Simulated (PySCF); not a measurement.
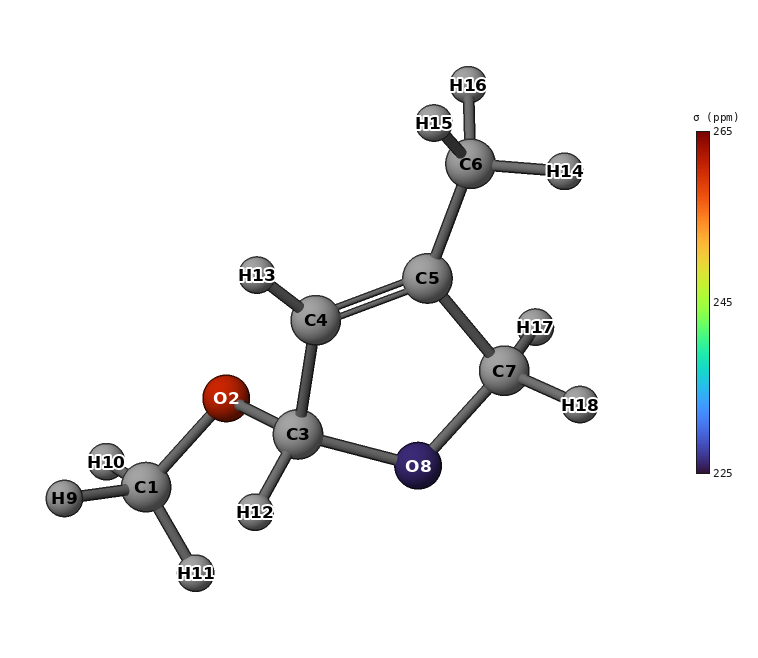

Atoms are coloured by their isotropic NMR shieldings (O only, the others grey). Geometry: a frame of a GFN2-xTB molecular-dynamics simulation, not a minimum. Method: GIAO PBE0/pcSseg-1 NMR shielding, non-relativistic, gas phase (PySCF 2.14.0).

List the isotropic NMR shieldings of the O atoms.

| atom | σ (ppm) |
| --- | --- |
| O2 | 261.0 |
| O8 | 226.3 |

Timing: the PBE0/pcSseg-1 NMR shielding run behind this (18 atoms in its input) needed 70 s of wall time on one thread (processor not recorded).
